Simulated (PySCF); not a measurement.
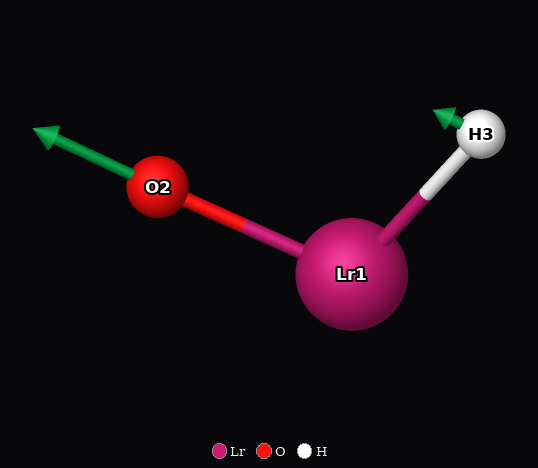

The arrows show one normal mode. The species is neutral and a spin singlet. Harmonic vibrations computed with RKS-based PBE0, Lr Stuttgart RSC 1997 with ECP60, O def2-TZVP, H def2-TZVP; scalar-relativistic core potentials; density fitting (PySCF 2.14.0) at a stationary point of the same level.

### What kind of motion is it?

Mostly Lr–O stretching.

### At what wavenumber does it lie?

846 cm⁻¹, symmetry a' in Cs, infrared intensity 180 km/mol; it is mode 2 of 3 counted from the lowest.

The search tried a few shapes and spins; others may lie lower.

The PySCF run behind this (3 atoms in its input) needed 88 s on 2 threads of Arm Neoverse V2. The host was shared, so the time is rough.
